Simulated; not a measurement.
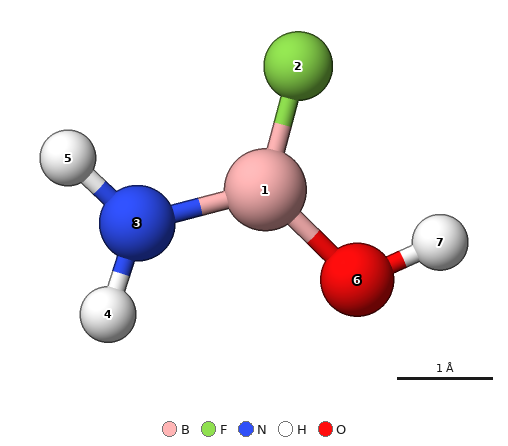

*The structure as given in the input (ball-and-stick view, seen on its broad side; atoms are numbered from 1 in the order of the input).*

Bond lengths as drawn: B–F 1.35 Å, B–N 1.40 Å, B–O 1.36 Å, H–N 1.01 Å and H–O 0.96 Å.

## Molecular dynamics of BNH3OF (part 1 of 4)

System: BNH3OF.
Method: RKS PBE0-D4/def2-SVP.

It belongs to a series of runs on one base structure; here: dynamics from the start. Figures and captions count atoms from 1; the log counts them from 0 in places.

### Input file
```yaml
crystal:
  periodic: [false, false, false]
  atoms:
    - { symbol: B, position_ang: [0.043, -0.060992, -0.14103] }
    - { symbol: F, position_ang: [-0.149547, 0.534438, 1.051523] }
    - { symbol: "N", position_ang: [1.303754, 0.008065, -0.748301] }
    - { symbol: H, position_ang: [1.495788, -0.420925, -1.641093] }
    - { symbol: H, position_ang: [2.082024, 0.491457, -0.326355] }
    - { symbol: O, position_ang: [-0.991973, -0.71861, -0.73302] }
    - { symbol: H, position_ang: [-1.790044, -0.680132, -0.198225] }
basis:
  gaussian: { orbitals: def2-SVP }
hamiltonian:
  xc: pbe0
  dispersion: d4
md:
  timestep: 0.5
  n_steps: 250
  ensemble: nvt_nose_hoover
  temperature: 700.0
  initial_velocities: maxwell_boltzmann
  seed: 982831
```

Hardware: 2 threads of Arm Neoverse V2, 24 GiB of memory available, shared host.

Run as:
```bash
dft run input.yaml --threads 2 --pin off --max-ram 3072MiB --backend cpu --events-out ev --progress --plain --runs-dir out
```

### What the program printed
```
Engine: dft, aarch64-unknown-linux-gnu
Functional definition: PBE0
  parameter a = 0.25
  parameter kappa = 0.804
  parameter beta = 0.06672455060314922
  exchange = (1 - a)*pbe_x(kappa = kappa, mu = beta*pi^2/3) + a*exact_x
  correlation = pbe_c(beta = beta)
768 factors; integrals over basis functions are off by at most 2.6e-4 eV
mean field evaluation 1: about -6963.8723 eV, gradient 6.2e1 eV
mean field evaluation 2: about -6960.0287 eV, gradient 7.6e1 eV
mean field evaluation 4: about -6970.7939 eV, gradient 2.3e0 eV
mean field evaluation 8: about -6970.8010 eV, gradient 3.6e-2 eV
mean field -6970.80096461 eV, -256.1722104707 hartree, gradient 2.6e-5 eV, S^2 0.000000; 0 other end points of the search recorded, 0 dependent functions left out
the calculation of the forces begins
reference -6970.80098494 eV, -256.1722112178 hartree; 16, 16 occupied and 55, 55 virtual orbitals, 768 factors
md step     0: t =     0.00 fs  T =   700.0 K  F+E_penalty+E_count = -6970.87023860 eV  E_kin = 0.452410 eV  conserved = -6970.41782860 eV  (23 SCF iters)
these checks for a lower state are left out or cut short: starts, cluster_reference, orbital_swaps, neighbouring_geometries, increment
768 factors; integrals over basis functions are off by at most 2.5e-4 eV
mean field evaluation 16: about -6970.7986 eV, gradient 3.9e-3 eV
mean field -6970.79710983 eV, -256.1720688103 hartree, gradient 4.8e-5 eV, S^2 0.000000; 0 other end points of the search recorded, 0 dependent functions left out
the calculation of the forces begins
reference -6970.79713015 eV, -256.1720695571 hartree; 16, 16 occupied and 55, 55 virtual orbitals, 768 factors
md step     1: t =     0.50 fs  T =   694.1 K  F+E_penalty+E_count = -6970.86637442 eV  E_kin = 0.448598 eV  conserved = -6970.41777636 eV  (24 SCF iters, 3 dispersion substeps)
[... from here on the SCF iterations and repeated set-up lines of each step are left out, up to the last step ...]
md step     2: t =     1.00 fs  T =   677.5 K  F+E_penalty+E_count = -6970.85552235 eV  E_kin = 0.437861 eV  conserved = -6970.41766183 eV  (24 SCF iters, 3 dispersion substeps)
md step     3: t =     1.50 fs  T =   652.9 K  F+E_penalty+E_count = -6970.83946561 eV  E_kin = 0.421941 eV  conserved = -6970.41752541 eV  (24 SCF iters, 3 dispersion substeps)
md step     4: t =     2.00 fs  T =   623.5 K  F+E_penalty+E_count = -6970.82036917 eV  E_kin = 0.402969 eV  conserved = -6970.41740391 eV  (24 SCF iters, 3 dispersion substeps)
md step     5: t =     2.50 fs  T =   592.4 K  F+E_penalty+E_count = -6970.80019155 eV  E_kin = 0.382880 eV  conserved = -6970.41731949 eV  (24 SCF iters, 3 dispersion substeps)
md step     6: t =     3.00 fs  T =   561.7 K  F+E_penalty+E_count = -6970.78031889 eV  E_kin = 0.363057 eV  conserved = -6970.41727705 eV  (24 SCF iters, 3 dispersion substeps)
md step     7: t =     3.50 fs  T =   532.6 K  F+E_penalty+E_count = -6970.76147168 eV  E_kin = 0.344230 eV  conserved = -6970.41726688 eV  (24 SCF iters, 3 dispersion substeps)
md step     8: t =     4.00 fs  T =   505.4 K  F+E_penalty+E_count = -6970.74385084 eV  E_kin = 0.326620 eV  conserved = -6970.41726900 eV  (24 SCF iters, 3 dispersion substeps)
md step     9: t =     4.50 fs  T =   480.0 K  F+E_penalty+E_count = -6970.72744977 eV  E_kin = 0.310246 eV  conserved = -6970.41725976 eV  (24 SCF iters, 3 dispersion substeps)
md step    10: t =     5.00 fs  T =   456.9 K  F+E_penalty+E_count = -6970.71242095 eV  E_kin = 0.295276 eV  conserved = -6970.41722243 eV  (24 SCF iters, 3 dispersion substeps)
md step    11: t =     5.50 fs  T =   436.8 K  F+E_penalty+E_count = -6970.69933048 eV  E_kin = 0.282274 eV  conserved = -6970.41715861 eV  (24 SCF iters, 3 dispersion substeps)
md step    12: t =     6.00 fs  T =   421.1 K  F+E_penalty+E_count = -6970.68912089 eV  E_kin = 0.272158 eV  conserved = -6970.41709495 eV  (24 SCF iters, 3 dispersion substeps)
md step    13: t =     6.50 fs  T =   411.3 K  F+E_penalty+E_count = -6970.68270398 eV  E_kin = 0.265797 eV  conserved = -6970.41707261 eV  (24 SCF iters, 3 dispersion substeps)
md step    14: t =     7.00 fs  T =   407.6 K  F+E_penalty+E_count = -6970.68035186 eV  E_kin = 0.263435 eV  conserved = -6970.41712131 eV  (24 SCF iters, 3 dispersion substeps)
md step    15: t =     7.50 fs  T =   408.9 K  F+E_penalty+E_count = -6970.68127111 eV  E_kin = 0.264284 eV  conserved = -6970.41723592 eV  (23 SCF iters, 3 dispersion substeps)
md step    16: t =     8.00 fs  T =   412.5 K  F+E_penalty+E_count = -6970.68369762 eV  E_kin = 0.266620 eV  conserved = -6970.41737659 eV  (24 SCF iters, 3 dispersion substeps)
md step    17: t =     8.50 fs  T =   415.2 K  F+E_penalty+E_count = -6970.68549878 eV  E_kin = 0.268359 eV  conserved = -6970.41749478 eV  (24 SCF iters, 3 dispersion substeps)
md step    18: t =     9.00 fs  T =   414.3 K  F+E_penalty+E_count = -6970.68490376 eV  E_kin = 0.267759 eV  conserved = -6970.41756181 eV  (24 SCF iters, 3 dispersion substeps)
md step    19: t =     9.50 fs  T =   408.2 K  F+E_penalty+E_count = -6970.68094073 eV  E_kin = 0.263846 eV  conserved = -6970.41757820 eV  (24 SCF iters, 3 dispersion substeps)
md step    20: t =    10.00 fs  T =   396.8 K  F+E_penalty+E_count = -6970.67343661 eV  E_kin = 0.256428 eV  conserved = -6970.41756196 eV  (24 SCF iters, 3 dispersion substeps)
md step    21: t =    10.50 fs  T =   380.4 K  F+E_penalty+E_count = -6970.66273961 eV  E_kin = 0.245834 eV  conserved = -6970.41753246 eV  (24 SCF iters, 3 dispersion substeps)
md step    22: t =    11.00 fs  T =   359.9 K  F+E_penalty+E_count = -6970.64940731 eV  E_kin = 0.232608 eV  conserved = -6970.41750204 eV  (24 SCF iters, 3 dispersion substeps)
md step    23: t =    11.50 fs  T =   336.2 K  F+E_penalty+E_count = -6970.63399467 eV  E_kin = 0.217297 eV  conserved = -6970.41747675 eV  (24 SCF iters, 3 dispersion substeps)
md step    24: t =    12.00 fs  T =   310.0 K  F+E_penalty+E_count = -6970.61694359 eV  E_kin = 0.200340 eV  conserved = -6970.41745948 eV  (24 SCF iters, 3 dispersion substeps)
md step    25: t =    12.50 fs  T =   281.6 K  F+E_penalty+E_count = -6970.59853808 eV  E_kin = 0.182020 eV  conserved = -6970.41744963 eV  (24 SCF iters, 3 dispersion substeps)
md step    26: t =    13.00 fs  T =   251.4 K  F+E_penalty+E_count = -6970.57893005 eV  E_kin = 0.162496 eV  conserved = -6970.41743905 eV  (24 SCF iters, 3 dispersion substeps)
md step    27: t =    13.50 fs  T =   219.6 K  F+E_penalty+E_count = -6970.55828093 eV  E_kin = 0.141943 eV  conserved = -6970.41741205 eV  (24 SCF iters, 3 dispersion substeps)
md step    28: t =    14.00 fs  T =   186.9 K  F+E_penalty+E_count = -6970.53702095 eV  E_kin = 0.120809 eV  conserved = -6970.41735066 eV  (25 SCF iters, 3 dispersion substeps)
md step    29: t =    14.50 fs  T =   154.8 K  F+E_penalty+E_count = -6970.51612715 eV  E_kin = 0.100076 eV  conserved = -6970.41724808 eV  (25 SCF iters, 3 dispersion substeps)
md step    30: t =    15.00 fs  T =   125.9 K  F+E_penalty+E_count = -6970.49721593 eV  E_kin = 0.081343 eV  conserved = -6970.41712128 eV  (24 SCF iters, 3 dispersion substeps)
md step    31: t =    15.50 fs  T =   103.0 K  F+E_penalty+E_count = -6970.48226760 eV  E_kin = 0.066551 eV  conserved = -6970.41701044 eV  (25 SCF iters, 3 dispersion substeps)
md step    32: t =    16.00 fs  T =    88.8 K  F+E_penalty+E_count = -6970.47300536 eV  E_kin = 0.057380 eV  conserved = -6970.41695907 eV  (25 SCF iters, 3 dispersion substeps)
md step    33: t =    16.50 fs  T =    84.5 K  F+E_penalty+E_count = -6970.47022933 eV  E_kin = 0.054615 eV  conserved = -6970.41698728 eV  (25 SCF iters, 3 dispersion substeps)
md step    34: t =    17.00 fs  T =    89.5 K  F+E_penalty+E_count = -6970.47350560 eV  E_kin = 0.057841 eV  conserved = -6970.41707972 eV  (25 SCF iters, 3 dispersion substeps)
md step    35: t =    17.50 fs  T =   101.6 K  F+E_penalty+E_count = -6970.48138894 eV  E_kin = 0.065654 eV  conserved = -6970.41719857 eV  (25 SCF iters, 3 dispersion substeps)
md step    36: t =    18.00 fs  T =   117.9 K  F+E_penalty+E_count = -6970.49199295 eV  E_kin = 0.076206 eV  conserved = -6970.41730871 eV  (24 SCF iters, 3 dispersion substeps)
md step    37: t =    18.50 fs  T =   135.8 K  F+E_penalty+E_count = -6970.50354430 eV  E_kin = 0.087746 eV  conserved = -6970.41739156 eV  (25 SCF iters, 3 dispersion substeps)
md step    38: t =    19.00 fs  T =   153.1 K  F+E_penalty+E_count = -6970.51469275 eV  E_kin = 0.098927 eV  conserved = -6970.41744419 eV  (24 SCF iters, 3 dispersion substeps)
md step    39: t =    19.50 fs  T =   168.5 K  F+E_penalty+E_count = -6970.52457699 eV  E_kin = 0.108884 eV  conserved = -6970.41747110 eV  (24 SCF iters, 3 dispersion substeps)
md step    40: t =    20.00 fs  T =   181.3 K  F+E_penalty+E_count = -6970.53275872 eV  E_kin = 0.117169 eV  conserved = -6970.41747936 eV  (24 SCF iters, 3 dispersion substeps)
md step    41: t =    20.50 fs  T =   191.3 K  F+E_penalty+E_count = -6970.53910289 eV  E_kin = 0.123639 eV  conserved = -6970.41747775 eV  (23 SCF iters, 3 dispersion substeps)
md step    42: t =    21.00 fs  T =   198.5 K  F+E_penalty+E_count = -6970.54362732 eV  E_kin = 0.128300 eV  conserved = -6970.41747592 eV  (23 SCF iters, 3 dispersion substeps)
md step    43: t =    21.50 fs  T =   202.9 K  F+E_penalty+E_count = -6970.54634675 eV  E_kin = 0.131158 eV  conserved = -6970.41748003 eV  (24 SCF iters, 3 dispersion substeps)
md step    44: t =    22.00 fs  T =   204.4 K  F+E_penalty+E_count = -6970.54717847 eV  E_kin = 0.132133 eV  conserved = -6970.41748763 eV  (25 SCF iters, 3 dispersion substeps)
md step    45: t =    22.50 fs  T =   202.8 K  F+E_penalty+E_count = -6970.54598380 eV  E_kin = 0.131094 eV  conserved = -6970.41748631 eV  (25 SCF iters, 3 dispersion substeps)
md step    46: t =    23.00 fs  T =   198.1 K  F+E_penalty+E_count = -6970.54276095 eV  E_kin = 0.128055 eV  conserved = -6970.41745981 eV  (25 SCF iters, 3 dispersion substeps)
md step    47: t =    23.50 fs  T =   190.9 K  F+E_penalty+E_count = -6970.53789449 eV  E_kin = 0.123406 eV  conserved = -6970.41739932 eV  (25 SCF iters, 3 dispersion substeps)
md step    48: t =    24.00 fs  T =   182.6 K  F+E_penalty+E_count = -6970.53228753 eV  E_kin = 0.118041 eV  conserved = -6970.41731343 eV  (23 SCF iters, 3 dispersion substeps)
md step    49: t =    24.50 fs  T =   175.2 K  F+E_penalty+E_count = -6970.52723413 eV  E_kin = 0.113228 eV  conserved = -6970.41722627 eV  (24 SCF iters, 3 dispersion substeps)
md step    50: t =    25.00 fs  T =   170.6 K  F+E_penalty+E_count = -6970.52406455 eV  E_kin = 0.110276 eV  conserved = -6970.41716176 eV  (23 SCF iters, 3 dispersion substeps)
md step    51: t =    25.50 fs  T =   170.5 K  F+E_penalty+E_count = -6970.52379047 eV  E_kin = 0.110191 eV  conserved = -6970.41712697 eV  (24 SCF iters, 3 dispersion substeps)
md step    52: t =    26.00 fs  T =   175.7 K  F+E_penalty+E_count = -6970.52698986 eV  E_kin = 0.113568 eV  conserved = -6970.41711151 eV  (24 SCF iters, 3 dispersion substeps)
md step    53: t =    26.50 fs  T =   186.8 K  F+E_penalty+E_count = -6970.53394216 eV  E_kin = 0.120702 eV  conserved = -6970.41710407 eV  (24 SCF iters, 3 dispersion substeps)
md step    54: t =    27.00 fs  T =   203.8 K  F+E_penalty+E_count = -6970.54477728 eV  E_kin = 0.131725 eV  conserved = -6970.41710863 eV  (24 SCF iters, 3 dispersion substeps)
md step    55: t =    27.50 fs  T =   226.8 K  F+E_penalty+E_count = -6970.55941629 eV  E_kin = 0.146549 eV  conserved = -6970.41714077 eV  (23 SCF iters, 3 dispersion substeps)
md step    56: t =    28.00 fs  T =   254.8 K  F+E_penalty+E_count = -6970.57735624 eV  E_kin = 0.164669 eV  conserved = -6970.41720855 eV  (23 SCF iters, 3 dispersion substeps)
md step    57: t =    28.50 fs  T =   286.4 K  F+E_penalty+E_count = -6970.59756509 eV  E_kin = 0.185072 eV  conserved = -6970.41729993 eV  (24 SCF iters, 3 dispersion substeps)
md step    58: t =    29.00 fs  T =   319.4 K  F+E_penalty+E_count = -6970.61866584 eV  E_kin = 0.206408 eV  conserved = -6970.41738949 eV  (24 SCF iters, 3 dispersion substeps)
md step    59: t =    29.50 fs  T =   351.8 K  F+E_penalty+E_count = -6970.63931750 eV  E_kin = 0.227361 eV  conserved = -6970.41745531 eV  (24 SCF iters, 3 dispersion substeps)
md step    60: t =    30.00 fs  T =   382.1 K  F+E_penalty+E_count = -6970.65854193 eV  E_kin = 0.246957 eV  conserved = -6970.41749156 eV  (23 SCF iters, 3 dispersion substeps)
md step    61: t =    30.50 fs  T =   409.5 K  F+E_penalty+E_count = -6970.67581485 eV  E_kin = 0.264661 eV  conserved = -6970.41750615 eV  (24 SCF iters, 3 dispersion substeps)
md step    62: t =    31.00 fs  T =   433.6 K  F+E_penalty+E_count = -6970.69093877 eV  E_kin = 0.280260 eV  conserved = -6970.41751226 eV  (24 SCF iters, 3 dispersion substeps)
md step    63: t =    31.50 fs  T =   454.4 K  F+E_penalty+E_count = -6970.70383612 eV  E_kin = 0.293665 eV  conserved = -6970.41751861 eV  (23 SCF iters, 3 dispersion substeps)
md step    64: t =    32.00 fs  T =   471.6 K  F+E_penalty+E_count = -6970.71440197 eV  E_kin = 0.304763 eV  conserved = -6970.41752726 eV  (23 SCF iters, 3 dispersion substeps)
md step    65: t =    32.50 fs  T =   484.9 K  F+E_penalty+E_count = -6970.72246049 eV  E_kin = 0.313377 eV  conserved = -6970.41753654 eV  (23 SCF iters, 3 dispersion substeps)
md step    66: t =    33.00 fs  T =   494.0 K  F+E_penalty+E_count = -6970.72778869 eV  E_kin = 0.319281 eV  conserved = -6970.41754411 eV  (23 SCF iters, 3 dispersion substeps)
md step    67: t =    33.50 fs  T =   498.6 K  F+E_penalty+E_count = -6970.73016466 eV  E_kin = 0.322253 eV  conserved = -6970.41754612 eV  (23 SCF iters, 3 dispersion substeps)
md step    68: t =    34.00 fs  T =   498.5 K  F+E_penalty+E_count = -6970.72945288 eV  E_kin = 0.322160 eV  conserved = -6970.41753294 eV  (24 SCF iters, 3 dispersion substeps)
md step    69: t =    34.50 fs  T =   493.8 K  F+E_penalty+E_count = -6970.72577741 eV  E_kin = 0.319136 eV  conserved = -6970.41748945 eV  (24 SCF iters, 3 dispersion substeps)
md step    70: t =    35.00 fs  T =   485.6 K  F+E_penalty+E_count = -6970.71976438 eV  E_kin = 0.313813 eV  conserved = -6970.41740546 eV  (24 SCF iters, 3 dispersion substeps)
md step    71: t =    35.50 fs  T =   475.7 K  F+E_penalty+E_count = -6970.71269353 eV  E_kin = 0.307458 eV  conserved = -6970.41729033 eV  (24 SCF iters, 3 dispersion substeps)
md step    72: t =    36.00 fs  T =   467.0 K  F+E_penalty+E_count = -6970.70634610 eV  E_kin = 0.301818 eV  conserved = -6970.41717710 eV  (24 SCF iters, 3 dispersion substeps)
md step    73: t =    36.50 fs  T =   462.1 K  F+E_penalty+E_count = -6970.70250231 eV  E_kin = 0.298638 eV  conserved = -6970.41710543 eV  (24 SCF iters, 3 dispersion substeps)
md step    74: t =    37.00 fs  T =   462.7 K  F+E_penalty+E_count = -6970.70233473 eV  E_kin = 0.299075 eV  conserved = -6970.41709659 eV  (24 SCF iters, 3 dispersion substeps)
md step    75: t =    37.50 fs  T =   469.4 K  F+E_penalty+E_count = -6970.70607148 eV  E_kin = 0.303373 eV  conserved = -6970.41714052 eV  (24 SCF iters, 3 dispersion substeps)
md step    76: t =    38.00 fs  T =   481.2 K  F+E_penalty+E_count = -6970.71312026 eV  E_kin = 0.310980 eV  conserved = -6970.41720697 eV  (24 SCF iters, 3 dispersion substeps)
md step    77: t =    38.50 fs  T =   496.6 K  F+E_penalty+E_count = -6970.72250443 eV  E_kin = 0.320951 eV  conserved = -6970.41726745 eV  (24 SCF iters, 3 dispersion substeps)
md step    78: t =    39.00 fs  T =   514.3 K  F+E_penalty+E_count = -6970.73328812 eV  E_kin = 0.332367 eV  conserved = -6970.41731064 eV  (24 SCF iters, 3 dispersion substeps)
md step    79: t =    39.50 fs  T =   533.1 K  F+E_penalty+E_count = -6970.74476176 eV  E_kin = 0.344516 eV  conserved = -6970.41734078 eV  (24 SCF iters, 3 dispersion substeps)
md step    80: t =    40.00 fs  T =   552.1 K  F+E_penalty+E_count = -6970.75638884 eV  E_kin = 0.356852 eV  conserved = -6970.41736805 eV  (24 SCF iters, 3 dispersion substeps)
md step    81: t =    40.50 fs  T =   570.7 K  F+E_penalty+E_count = -6970.76765342 eV  E_kin = 0.368852 eV  conserved = -6970.41739998 eV  (23 SCF iters, 3 dispersion substeps)
md step    82: t =    41.00 fs  T =   587.8 K  F+E_penalty+E_count = -6970.77794279 eV  E_kin = 0.379899 eV  conserved = -6970.41743880 eV  (24 SCF iters, 3 dispersion substeps)
md step    83: t =    41.50 fs  T =   602.3 K  F+E_penalty+E_count = -6970.78651036 eV  E_kin = 0.389243 eV  conserved = -6970.41748411 eV  (24 SCF iters, 3 dispersion substeps)
md step    84: t =    42.00 fs  T =   612.7 K  F+E_penalty+E_count = -6970.79249270 eV  E_kin = 0.396019 eV  conserved = -6970.41753411 eV  (24 SCF iters, 3 dispersion substeps)
md step    85: t =    42.50 fs  T =   617.8 K  F+E_penalty+E_count = -6970.79496468 eV  E_kin = 0.399301 eV  conserved = -6970.41758258 eV  (24 SCF iters, 3 dispersion substeps)
md step    86: t =    43.00 fs  T =   616.2 K  F+E_penalty+E_count = -6970.79307322 eV  E_kin = 0.398243 eV  conserved = -6970.41761398 eV  (24 SCF iters, 3 dispersion substeps)
md step    87: t =    43.50 fs  T =   607.1 K  F+E_penalty+E_count = -6970.78630518 eV  E_kin = 0.392345 eV  conserved = -6970.41760504 eV  (24 SCF iters, 3 dispersion substeps)
md step    88: t =    44.00 fs  T =   590.7 K  F+E_penalty+E_count = -6970.77484562 eV  E_kin = 0.381799 eV  conserved = -6970.41753854 eV  (24 SCF iters, 3 dispersion substeps)
md step    89: t =    44.50 fs  T =   569.0 K  F+E_penalty+E_count = -6970.75981755 eV  E_kin = 0.367712 eV  conserved = -6970.41742119 eV  (24 SCF iters, 3 dispersion substeps)
md step    90: t =    45.00 fs  T =   544.6 K  F+E_penalty+E_count = -6970.74314401 eV  E_kin = 0.351967 eV  conserved = -6970.41728968 eV  (23 SCF iters, 3 dispersion substeps)
md step    91: t =    45.50 fs  T =   520.9 K  F+E_penalty+E_count = -6970.72696361 eV  E_kin = 0.336650 eV  conserved = -6970.41719288 eV  (24 SCF iters, 3 dispersion substeps)
md step    92: t =    46.00 fs  T =   500.3 K  F+E_penalty+E_count = -6970.71287040 eV  E_kin = 0.323329 eV  conserved = -6970.41716175 eV  (24 SCF iters, 3 dispersion substeps)
md step    93: t =    46.50 fs  T =   483.6 K  F+E_penalty+E_count = -6970.70142852 eV  E_kin = 0.312577 eV  conserved = -6970.41719137 eV  (23 SCF iters, 3 dispersion substeps)
md step    94: t =    47.00 fs  T =   470.4 K  F+E_penalty+E_count = -6970.69223347 eV  E_kin = 0.304028 eV  conserved = -6970.41724862 eV  (24 SCF iters, 3 dispersion substeps)
md step    95: t =    47.50 fs  T =   459.3 K  F+E_penalty+E_count = -6970.68440798 eV  E_kin = 0.296846 eV  conserved = -6970.41729725 eV  (24 SCF iters, 3 dispersion substeps)
md step    96: t =    48.00 fs  T =   449.1 K  F+E_penalty+E_count = -6970.67716837 eV  E_kin = 0.290269 eV  conserved = -6970.41731713 eV  (24 SCF iters, 3 dispersion substeps)
md step    97: t =    48.50 fs  T =   439.3 K  F+E_penalty+E_count = -6970.67015830 eV  E_kin = 0.283941 eV  conserved = -6970.41730840 eV  (24 SCF iters, 3 dispersion substeps)
md step    98: t =    49.00 fs  T =   430.1 K  F+E_penalty+E_count = -6970.66347125 eV  E_kin = 0.277944 eV  conserved = -6970.41728404 eV  (24 SCF iters, 3 dispersion substeps)
md step    99: t =    49.50 fs  T =   421.8 K  F+E_penalty+E_count = -6970.65745820 eV  E_kin = 0.272612 eV  conserved = -6970.41726156 eV  (24 SCF iters, 3 dispersion substeps)
md step   100: t =    50.00 fs  T =   415.1 K  F+E_penalty+E_count = -6970.65244891 eV  E_kin = 0.268261 eV  conserved = -6970.41725754 eV  (24 SCF iters, 3 dispersion substeps)
md step   101: t =    50.50 fs  T =   409.9 K  F+E_penalty+E_count = -6970.64847731 eV  E_kin = 0.264913 eV  conserved = -6970.41728482 eV  (24 SCF iters, 3 dispersion substeps)
md step   102: t =    51.00 fs  T =   405.5 K  F+E_penalty+E_count = -6970.64507571 eV  E_kin = 0.262100 eV  conserved = -6970.41734650 eV  (24 SCF iters, 3 dispersion substeps)
md step   103: t =    51.50 fs  T =   400.5 K  F+E_penalty+E_count = -6970.64122836 eV  E_kin = 0.258818 eV  conserved = -6970.41742977 eV  (24 SCF iters, 3 dispersion substeps)
md step   104: t =    52.00 fs  T =   392.6 K  F+E_penalty+E_count = -6970.63557725 eV  E_kin = 0.253737 eV  conserved = -6970.41750503 eV  (23 SCF iters, 3 dispersion substeps)
md step   105: t =    52.50 fs  T =   380.1 K  F+E_penalty+E_count = -6970.62688596 eV  E_kin = 0.245650 eV  conserved = -6970.41753641 eV  (23 SCF iters, 3 dispersion substeps)
```

The PBE0-D4/def2-SVP dynamics run behind this (7 atoms in its input) took 3.5 min of wall time on 2 threads of Arm Neoverse V2. The machine was shared with other jobs. The program was a development build.
